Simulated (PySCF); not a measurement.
# LiClF−, a complex of two parts: interaction energy, part 2 of 2

PySCF 2.14.0. Atoms count from 0, parts from 1. The steps go on from the part before.

### 6 Coupled-cluster interaction energy: CCSD(T) and MP2, 2.08 Å

The job: settings as JSON, then the geometry in Å.

```
{"job": {"kind": "intercc", "basis": "aug-cc-pVDZ", "basis_large": "aug-cc-pVTZ"}, "charge": -1, "multiplicity": 1, "parts": [{"atoms": "0-1", "charge": 0, "multiplicity": 1}, {"atoms": "2-2", "charge": -1, "multiplicity": 1}]}
Li     0.544158     0.181393    -0.983413
Cl    -0.398148    -0.046953     0.998456
F      1.428444     0.400037    -2.848697
```

Method: CCSD(T)/aug-cc-pVDZ and MP2/aug-cc-pVTZ counterpoise interaction energy, frozen core, gas phase.

What it wrote:

```text
part 1, own basis, geometry of the cluster: E = -467.0483730266 (as before)

part 2, own basis, geometry of the cluster: E = -99.4507998838 (as before)

part 1, own basis, relaxed alone: E = -467.0520452582 (as before)

part 2, own basis, relaxed alone: E = -99.4507998838 (as before)

cluster
final grid: 3784 points
cycle   1  E = -566.6127969627  dE = -1.095e-02  |g| = 4.542e-02  |ddm| = 1.394e+00
cycle   2  E = -566.6137231367  dE = -9.262e-04  |g| = 1.574e-02  |ddm| = 2.871e-01
cycle   3  E = -566.6138503306  dE = -1.272e-04  |g| = 7.659e-03  |ddm| = 6.955e-02
cycle   4  E = -566.6138762729  dE = -2.594e-05  |g| = 2.852e-03  |ddm| = 3.262e-02
cycle   5  E = -566.6138793197  dE = -3.047e-06  |g| = 7.347e-04  |ddm| = 6.848e-03
cycle   6  E = -566.6138797019  dE = -3.823e-07  |g| = 1.874e-04  |ddm| = 2.946e-03
cycle   7  E = -566.6138797293  dE = -2.739e-08  |g| = 4.303e-05  |ddm| = 8.227e-04
cycle   8  E = -566.6138797306  dE = -1.258e-09  |g| = 1.293e-05  |ddm| = 1.843e-04
cycle   9  E = -566.6138797307  dE = -1.295e-10  |g| = 2.925e-06  |ddm| = 5.019e-05
converged SCF energy = -566.6138797307

part 1 in the basis of the cluster
final grid: 3784 points
cycle   1  E = -467.0484527906  dE = -8.060e-05  |g| = 1.372e-03  |ddm| = 1.037e+00
cycle   2  E = -467.0484537341  dE = -9.435e-07  |g| = 1.761e-04  |ddm| = 1.237e-01
cycle   3  E = -467.0484537536  dE = -1.950e-08  |g| = 1.473e-05  |ddm| = 1.746e-02
cycle   4  E = -467.0484537538  dE = -1.625e-10  |g| = 3.282e-06  |ddm| = 4.899e-04
converged SCF energy = -467.0484537538

part 2 in the basis of the cluster
final grid: 3784 points
cycle   1  E = -99.4508836995  dE = -7.926e-05  |g| = 1.789e-03  |ddm| = 2.400e-01
cycle   2  E = -99.4508853297  dE = -1.630e-06  |g| = 2.782e-04  |ddm| = 3.825e-02
cycle   3  E = -99.4508853982  dE = -6.841e-08  |g| = 6.712e-05  |ddm| = 7.230e-03
cycle   4  E = -99.4508853999  dE = -1.785e-09  |g| = 2.840e-05  |ddm| = 2.578e-04
cycle   5  E = -99.4508854003  dE = -4.072e-10  |g| = 3.381e-06  |ddm| = 1.014e-04
converged SCF energy = -99.4508854003

Interaction energy (kcal/mol)
  counterpoise      -70.063
  uncorrected       -71.082
  dispersion part     0.000
  deformation         2.423
  binding           -67.640

Decomposition of the uncorrected value (kcal/mol)
  electrostatic     -70.874
  Pauli               6.446
  orbital            -7.549
  dispersion          0.000
  correlation         0.895

Charge of each part in the cluster: -0.011 -0.989
part 1 in the basis of the cluster: E(HF) = -467.035735667  E2 = -0.160648764  E(CCSD corr) = -0.172533430  (T) = -0.004172842
part 2 in the basis of the cluster: E(HF) = -99.428374879  E2 = -0.238649739  E(CCSD corr) = -0.235411482  (T) = -0.006289719
cluster: E(HF) = -566.578855870  E2 = -0.396014101  E(CCSD corr) = -0.405710373  (T) = -0.009815426

Counterpoise interaction energy (kcal/mol)
  hf_small                 -72.004
  mp2_small                -69.943
  ccsd_small               -70.602
  ccsdt_small              -70.195
  hf_large                 -71.875
  mp2_large                -70.063
  scs_mp2_large            -70.138
  mp2_limit                -70.168
  ccsdt_less_mp2            -0.253
  ccsdt_limit_estimate     -70.421
  bsse_mp2_large             1.019
```

It took 15 s on 1 thread of Arm Neoverse V2, shared host; peak memory 0.36 GiB.

Contacts at this geometry (a selection, picked against the atoms' radii; other short pairs can be missing):

```tsv
atoms	distance (Å)	kind (by distance and angle)	angle (°)
Li0···F2	2.08	coordination	–
```

Differences are taken before rounding.

```tsv
method	interaction energy (kcal/mol)	from CCSD(T), limit estimate (kcal/mol)
HF/aug-cc-pVDZ	-72.00	-1.58
MP2/aug-cc-pVDZ	-69.94	+0.48
CCSD/aug-cc-pVDZ	-70.60	-0.18
CCSD(T)/aug-cc-pVDZ	-70.20	+0.23
HF/aug-cc-pVTZ	-71.88	-1.45
MP2/aug-cc-pVTZ	-70.06	+0.36
SCS-MP2/aug-cc-pVTZ	-70.14	+0.28
MP2, extrapolated	-70.17	+0.25
CCSD(T), limit estimate	-70.42	0
```

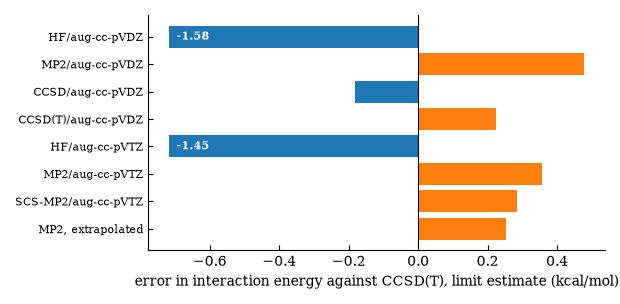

How far each level lands from CCSD(T), limit estimate. Bars with a number in them are cut short.

These energies keep the parts at their geometry in the cluster; deforming them to it costs 2.42 kcal/mol (MP2).

In this run the core of Li (1s) is correlated, in a basis without core functions; only the other cores are frozen.

### 7 Coupled-cluster interaction energy: CCSD(T) and MP2, 1.50 Å

Same as in step 6 but for these lines:

```diff
@@ -3,2 +3,2 @@
 Cl    -0.398148    -0.046953     0.998456
-F      1.428444     0.400037    -2.848697
+F      1.180844     0.338816    -2.326417
```

Method: CCSD(T)/aug-cc-pVDZ and MP2/aug-cc-pVTZ counterpoise interaction energy, frozen core, gas phase.

What it wrote:

```text
part 1, own basis, geometry of the cluster: E = -467.0483730266 (as before)

part 2, own basis, geometry of the cluster: E = -99.4507998838 (as before)

part 1, own basis, relaxed alone: E = -467.0520452582 (as before)

part 2, own basis, relaxed alone: E = -99.4507998838 (as before)

cluster
final grid: 3784 points
cycle   1  E = -566.6242168776  dE = -3.180e-02  |g| = 8.354e-02  |ddm| = 2.950e+00
cycle   2  E = -566.6261770782  dE = -1.960e-03  |g| = 3.252e-02  |ddm| = 7.667e-01
cycle   3  E = -566.6264211541  dE = -2.441e-04  |g| = 1.484e-02  |ddm| = 1.160e-01
cycle   4  E = -566.6264776675  dE = -5.651e-05  |g| = 2.219e-03  |ddm| = 8.745e-02
cycle   5  E = -566.6264811399  dE = -3.472e-06  |g| = 6.480e-04  |ddm| = 1.398e-02
cycle   6  E = -566.6264814427  dE = -3.028e-07  |g| = 1.675e-04  |ddm| = 2.877e-03
cycle   7  E = -566.6264814650  dE = -2.234e-08  |g| = 2.904e-05  |ddm| = 8.636e-04
cycle   8  E = -566.6264814655  dE = -4.832e-10  |g| = 6.613e-06  |ddm| = 1.844e-04
converged SCF energy = -566.6264814655

part 1 in the basis of the cluster
final grid: 3784 points
cycle   1  E = -467.0484951603  dE = -1.219e-04  |g| = 1.923e-03  |ddm| = 8.610e-01
cycle   2  E = -467.0484964165  dE = -1.256e-06  |g| = 2.344e-04  |ddm| = 1.022e-01
cycle   3  E = -467.0484964413  dE = -2.472e-08  |g| = 2.064e-05  |ddm| = 1.451e-02
cycle   4  E = -467.0484964416  dE = -3.139e-10  |g| = 5.977e-06  |ddm| = 5.069e-04
converged SCF energy = -467.0484964416

part 2 in the basis of the cluster
final grid: 3784 points
cycle   1  E = -99.4509115956  dE = -1.060e-04  |g| = 2.029e-03  |ddm| = 3.577e-01
cycle   2  E = -99.4509136379  dE = -2.042e-06  |g| = 2.963e-04  |ddm| = 5.543e-02
cycle   3  E = -99.4509137185  dE = -8.056e-08  |g| = 5.161e-05  |ddm| = 1.041e-02
cycle   4  E = -99.4509137205  dE = -2.015e-09  |g| = 2.979e-05  |ddm| = 5.193e-04
cycle   5  E = -99.4509137208  dE = -3.136e-10  |g| = 3.732e-06  |ddm| = 1.260e-04
converged SCF energy = -99.4509137208

Interaction energy (kcal/mol)
  counterpoise      -74.072
  uncorrected       -76.160
  dispersion part     0.000
  deformation         2.423
  binding           -71.649

Decomposition of the uncorrected value (kcal/mol)
  electrostatic    -113.152
  Pauli              54.646
  orbital           -21.377
  dispersion          0.000
  correlation         3.723

Charge of each part in the cluster: -0.004 -0.996
part 1 in the basis of the cluster: E(HF) = -467.035768328  E2 = -0.167954499  E(CCSD corr) = -0.181211219  (T) = -0.004240426
part 2 in the basis of the cluster: E(HF) = -99.428459402  E2 = -0.238953960  E(CCSD corr) = -0.235702021  (T) = -0.006393687
cluster: E(HF) = -566.589812407  E2 = -0.396271404  E(CCSD corr) = -0.409229554  (T) = -0.009071556

Counterpoise interaction energy (kcal/mol)
  hf_small                 -78.806
  mp2_small                -72.131
  ccsd_small               -73.984
  ccsdt_small              -73.004
  hf_large                 -79.738
  mp2_large                -74.072
  scs_mp2_large            -74.230
  mp2_limit                -74.497
  ccsdt_less_mp2            -0.873
  ccsdt_limit_estimate     -75.370
  bsse_mp2_large             2.088
```

It took 15 s on 1 thread of Arm Neoverse V2, shared host; peak memory 0.36 GiB.

Contacts at this geometry (a selection, picked against the atoms' radii; other short pairs can be missing):

```tsv
atoms	distance (Å)	kind (by distance and angle)	angle (°)
Li0···F2	1.50	bonding distance	–
```

```tsv
method	interaction energy (kcal/mol)	from CCSD(T), limit estimate (kcal/mol)
HF/aug-cc-pVDZ	-78.81	-3.44
MP2/aug-cc-pVDZ	-72.13	+3.24
CCSD/aug-cc-pVDZ	-73.98	+1.39
CCSD(T)/aug-cc-pVDZ	-73.00	+2.37
HF/aug-cc-pVTZ	-79.74	-4.37
MP2/aug-cc-pVTZ	-74.07	+1.30
SCS-MP2/aug-cc-pVTZ	-74.23	+1.14
MP2, extrapolated	-74.50	+0.87
CCSD(T), limit estimate	-75.37	0
```

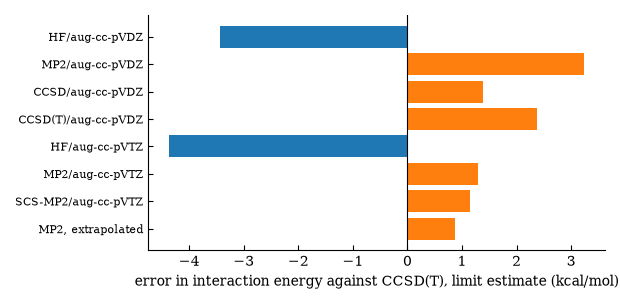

Error of each method against CCSD(T), limit estimate.

These energies keep the parts at their geometry in the cluster; deforming them to it costs 2.42 kcal/mol (MP2).

In this run the core of Li (1s) is correlated, in a basis without core functions; only the other cores are frozen.

### 8 Coupled-cluster interaction energy: CCSD(T) and MP2, 2.49 Å

Same as in step 7 but for these lines:

```diff
@@ -3,2 +3,2 @@
 Cl    -0.398148    -0.046953     0.998456
-F      1.180844     0.338816    -2.326417
+F      1.605302     0.443766    -3.221753
```

Level: CCSD(T)/aug-cc-pVDZ and MP2/aug-cc-pVTZ counterpoise interaction energy, frozen core, gas phase.

What it wrote:

```text
part 1, own basis, geometry of the cluster: E = -467.0483730266 (as before)

part 2, own basis, geometry of the cluster: E = -99.4507998838 (as before)

part 1, own basis, relaxed alone: E = -467.0520452582 (as before)

part 2, own basis, relaxed alone: E = -99.4507998838 (as before)

cluster
final grid: 3784 points
cycle   1  E = -566.5883590686  dE = -6.420e-03  |g| = 3.491e-02  |ddm| = 7.569e-01
cycle   2  E = -566.5890238918  dE = -6.648e-04  |g| = 1.266e-02  |ddm| = 1.637e-01
cycle   3  E = -566.5891359372  dE = -1.120e-04  |g| = 5.338e-03  |ddm| = 4.900e-02
cycle   4  E = -566.5891606491  dE = -2.471e-05  |g| = 1.727e-03  |ddm| = 2.561e-02
cycle   5  E = -566.5891623256  dE = -1.676e-06  |g| = 7.906e-04  |ddm| = 4.504e-03
cycle   6  E = -566.5891626284  dE = -3.028e-07  |g| = 2.130e-04  |ddm| = 2.063e-03
cycle   7  E = -566.5891626562  dE = -2.781e-08  |g| = 4.923e-05  |ddm| = 6.343e-04
cycle   8  E = -566.5891626579  dE = -1.747e-09  |g| = 1.335e-05  |ddm| = 2.404e-04
cycle   9  E = -566.5891626581  dE = -1.535e-10  |g| = 2.675e-06  |ddm| = 4.778e-05
converged SCF energy = -566.5891626581

part 1 in the basis of the cluster
final grid: 3784 points
cycle   1  E = -467.0484086258  dE = -3.675e-05  |g| = 8.503e-04  |ddm| = 2.626e-01
cycle   2  E = -467.0484090227  dE = -3.968e-07  |g| = 1.054e-04  |ddm| = 2.184e-02
cycle   3  E = -467.0484090308  dE = -8.123e-09  |g| = 7.429e-06  |ddm| = 2.625e-03
cycle   4  E = -467.0484090308  dE = -4.138e-11  |g| = 9.307e-07  |ddm| = 8.751e-05
converged SCF energy = -467.0484090308

part 2 in the basis of the cluster
final grid: 3784 points
cycle   1  E = -99.4508553913  dE = -5.180e-05  |g| = 1.335e-03  |ddm| = 1.547e-01
cycle   2  E = -99.4508565178  dE = -1.127e-06  |g| = 2.205e-04  |ddm| = 2.621e-02
cycle   3  E = -99.4508565719  dE = -5.404e-08  |g| = 6.812e-05  |ddm| = 5.779e-03
cycle   4  E = -99.4508565735  dE = -1.605e-09  |g| = 2.333e-05  |ddm| = 3.546e-04
cycle   5  E = -99.4508565739  dE = -3.597e-10  |g| = 2.622e-06  |ddm| = 2.016e-04
converged SCF energy = -99.4508565739

Interaction energy (kcal/mol)
  counterpoise      -55.884
  uncorrected       -56.528
  dispersion part     0.000
  deformation         2.423
  binding           -53.460

Decomposition of the uncorrected value (kcal/mol)
  electrostatic     -53.552
  Pauli               1.617
  orbital            -4.533
  dispersion          0.000
  correlation        -0.060

Charge of each part in the cluster: -0.009 -0.991
part 1 in the basis of the cluster: E(HF) = -467.035619357  E2 = -0.160043713  E(CCSD corr) = -0.171931528  (T) = -0.004151432
part 2 in the basis of the cluster: E(HF) = -99.428345935  E2 = -0.238375928  E(CCSD corr) = -0.235143586  (T) = -0.006210700
cluster: E(HF) = -566.554129460  E2 = -0.397453998  E(CCSD corr) = -0.406410588  (T) = -0.010141982

Counterpoise interaction energy (kcal/mol)
  hf_small                 -56.579
  mp2_small                -55.973
  ccsd_small               -56.162
  ccsdt_small              -56.024
  hf_large                 -56.411
  mp2_large                -55.884
  scs_mp2_large            -55.890
  mp2_limit                -55.917
  ccsdt_less_mp2            -0.051
  ccsdt_limit_estimate     -55.968
  bsse_mp2_large             0.644
```

Run time: 16 s. Hardware: 1 thread of Arm Neoverse V2, shared host; peak memory 0.36 GiB.

Contacts at this geometry (a selection, picked against the atoms' radii; other short pairs can be missing):

```tsv
atoms	distance (Å)	kind (by distance and angle)	angle (°)
Li0···F2	2.49	inside the van der Waals sum	–
```

Differences are taken before rounding.

```tsv
method	interaction energy (kcal/mol)	from CCSD(T), limit estimate (kcal/mol)
HF/aug-cc-pVDZ	-56.58	-0.61
MP2/aug-cc-pVDZ	-55.97	-0.01
CCSD/aug-cc-pVDZ	-56.16	-0.19
CCSD(T)/aug-cc-pVDZ	-56.02	-0.06
HF/aug-cc-pVTZ	-56.41	-0.44
MP2/aug-cc-pVTZ	-55.88	+0.08
SCS-MP2/aug-cc-pVTZ	-55.89	+0.08
MP2, extrapolated	-55.92	+0.05
CCSD(T), limit estimate	-55.97	0
```

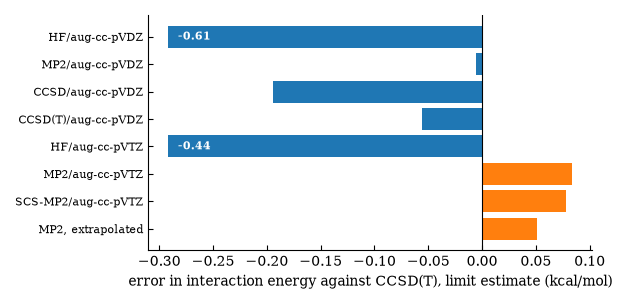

Deviations from CCSD(T), limit estimate, method by method. Bars with a number in them are cut short.

These energies keep the parts at their geometry in the cluster; deforming them to it costs 2.42 kcal/mol (MP2).

In this run the core of Li (1s) is correlated, in a basis without core functions; only the other cores are frozen.

### 9 Coupled-cluster interaction energy: CCSD(T) and MP2, 3.32 Å

Same as in step 8 but for these lines:

```diff
@@ -3,2 +3,2 @@
 Cl    -0.398148    -0.046953     0.998456
-F      1.605302     0.443766    -3.221753
+F      1.959016     0.531223    -3.967867
```

Method: CCSD(T)/aug-cc-pVDZ and MP2/aug-cc-pVTZ counterpoise interaction energy, frozen core, gas phase.

What it wrote:

```text
part 1, own basis, geometry of the cluster: E = -467.0483730266 (as before)

part 2, own basis, geometry of the cluster: E = -99.4507998838 (as before)

part 1, own basis, relaxed alone: E = -467.0520452582 (as before)

part 2, own basis, relaxed alone: E = -99.4507998838 (as before)

cluster
final grid: 3784 points
cycle   1  E = -566.5550549716  dE = -2.467e-03  |g| = 2.195e-02  |ddm| = 3.367e-01
cycle   2  E = -566.5553453156  dE = -2.903e-04  |g| = 8.130e-03  |ddm| = 7.733e-02
cycle   3  E = -566.5553974624  dE = -5.215e-05  |g| = 3.703e-03  |ddm| = 2.619e-02
cycle   4  E = -566.5554127248  dE = -1.526e-05  |g| = 1.039e-03  |ddm| = 1.690e-02
cycle   5  E = -566.5554136289  dE = -9.041e-07  |g| = 5.113e-04  |ddm| = 2.630e-03
cycle   6  E = -566.5554137688  dE = -1.398e-07  |g| = 1.623e-04  |ddm| = 1.264e-03
cycle   7  E = -566.5554137819  dE = -1.316e-08  |g| = 4.050e-05  |ddm| = 4.835e-04
cycle   8  E = -566.5554137831  dE = -1.188e-09  |g| = 9.665e-06  |ddm| = 1.709e-04
cycle   9  E = -566.5554137832  dE = -8.879e-11  |g| = 1.999e-06  |ddm| = 3.816e-05
converged SCF energy = -566.5554137832

part 1 in the basis of the cluster
final grid: 3784 points
cycle   1  E = -467.0483937157  dE = -2.159e-05  |g| = 6.600e-04  |ddm| = 1.240e-01
cycle   2  E = -467.0483939852  dE = -2.695e-07  |g| = 8.437e-05  |ddm| = 1.249e-02
cycle   3  E = -467.0483939906  dE = -5.341e-09  |g| = 5.175e-06  |ddm| = 1.645e-03
cycle   4  E = -467.0483939906  dE = -1.808e-11  |g| = 9.336e-07  |ddm| = 5.642e-05
converged SCF energy = -467.0483939906

part 2 in the basis of the cluster
final grid: 3784 points
cycle   1  E = -99.4508244573  dE = -2.211e-05  |g| = 8.726e-04  |ddm| = 5.539e-02
cycle   2  E = -99.4508250754  dE = -6.182e-07  |g| = 1.739e-04  |ddm| = 8.345e-03
cycle   3  E = -99.4508251118  dE = -3.640e-08  |g| = 7.573e-05  |ddm| = 1.894e-03
cycle   4  E = -99.4508251132  dE = -1.391e-09  |g| = 1.484e-05  |ddm| = 1.422e-04
cycle   5  E = -99.4508251134  dE = -2.143e-10  |g| = 1.671e-06  |ddm| = 7.277e-05
converged SCF energy = -99.4508251134

Interaction energy (kcal/mol)
  counterpoise      -35.263
  uncorrected       -35.565
  dispersion part     0.000
  deformation         2.423
  binding           -32.840

Decomposition of the uncorrected value (kcal/mol)
  electrostatic     -33.659
  Pauli               0.141
  orbital            -1.773
  dispersion          0.000
  correlation        -0.274

Charge of each part in the cluster: -0.004 -0.996
part 1 in the basis of the cluster: E(HF) = -467.035487181  E2 = -0.159929832  E(CCSD corr) = -0.171812067  (T) = -0.004140694
part 2 in the basis of the cluster: E(HF) = -99.428326340  E2 = -0.238007166  E(CCSD corr) = -0.234776880  (T) = -0.006077727
cluster: E(HF) = -566.520198356  E2 = -0.397987368  E(CCSD corr) = -0.406545396  (T) = -0.010253831

Counterpoise interaction energy (kcal/mol)
  hf_small                 -35.382
  mp2_small                -35.414
  ccsd_small               -35.355
  ccsdt_small              -35.377
  hf_large                 -35.263
  mp2_large                -35.263
  scs_mp2_large            -35.231
  mp2_limit                -35.250
  ccsdt_less_mp2             0.037
  ccsdt_limit_estimate     -35.213
  bsse_mp2_large             0.301
```

It took 16 s on 1 thread of Arm Neoverse V2, shared host; peak memory 0.36 GiB.

Contacts at this geometry (a selection, picked against the atoms' radii; other short pairs can be missing):

```tsv
atoms	distance (Å)	kind (by distance and angle)	angle (°)
Li0···F2	3.32	inside the van der Waals sum	–
```

Differences are taken before rounding.

```tsv
method	interaction energy (kcal/mol)	from CCSD(T), limit estimate (kcal/mol)
HF/aug-cc-pVDZ	-35.38	-0.17
MP2/aug-cc-pVDZ	-35.41	-0.20
CCSD/aug-cc-pVDZ	-35.35	-0.14
CCSD(T)/aug-cc-pVDZ	-35.38	-0.16
HF/aug-cc-pVTZ	-35.26	-0.05
MP2/aug-cc-pVTZ	-35.26	-0.05
SCS-MP2/aug-cc-pVTZ	-35.23	-0.02
MP2, extrapolated	-35.25	-0.04
CCSD(T), limit estimate	-35.21	0
```

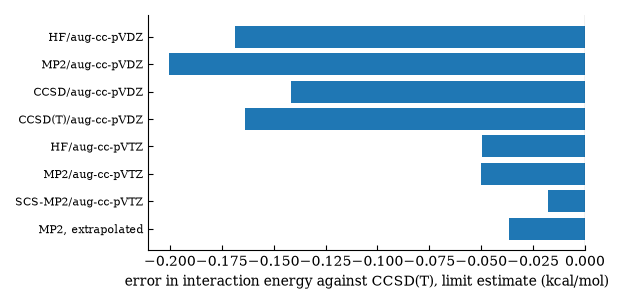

How far each level lands from CCSD(T), limit estimate.

These energies keep the parts at their geometry in the cluster; deforming them to it costs 2.42 kcal/mol (MP2).

In this run the core of Li (1s) is correlated, in a basis without core functions; only the other cores are frozen.

### 10 The curve

Counterpoise interaction energies (kcal/mol):

```tsv
Li0···F2 (Å)	HF	MP2 limit	CCSD(T) estimate	time
1.50	-79.74	-74.50	-75.37	15 s
1.58	-82.96	-78.31	-79.09	16 s
1.66	-83.66	-79.59	-80.26	16 s
1.83	-80.71	-77.72	-78.20	15 s
2.08	-71.88	-70.17	-70.42	15 s
2.49	-56.41	-55.92	-55.97	16 s
3.32	-35.26	-35.25	-35.21	16 s
```

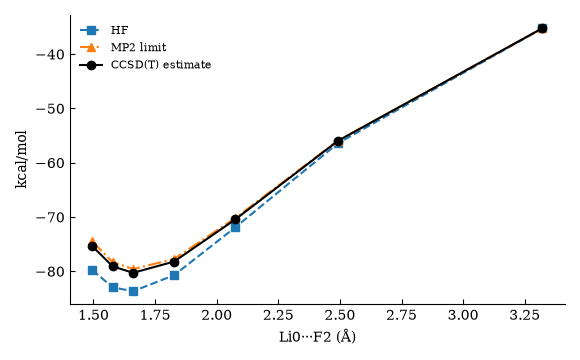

Interaction energy along the rigid scan.

### 11 Results

The summary covers parts 1 to 2.

| quantity | value |
| --- | --- |
| point group | Cinfv |
| rotational constants (main isotopes) | 2.68, 2.68 GHz |
| CCSD(T) estimate at 1.50 Å | -75.37 kcal/mol |
| CCSD(T) estimate at 1.58 Å | -79.09 kcal/mol |
| CCSD(T) estimate at 1.66 Å | -80.26 kcal/mol |
| CCSD(T) estimate at 1.83 Å | -78.20 kcal/mol |
| CCSD(T) estimate at 2.08 Å | -70.42 kcal/mol |
| CCSD(T) estimate at 2.49 Å | -55.97 kcal/mol |
| CCSD(T) estimate at 3.32 Å | -35.21 kcal/mol |

In words: Over 11 steps the energy fell by 0.046 eV; of the close pairs, Li0–F2 changed most, 1.585 to 1.661 Å. No frequency check was run at this level, so the end point may be a saddle. Along the rigid scan the CCSD(T) estimate is lowest at 1.66 Å (-80.26 kcal/mol), where MP2 at the limit misses it by +0.68 and Hartree-Fock by -3.39.
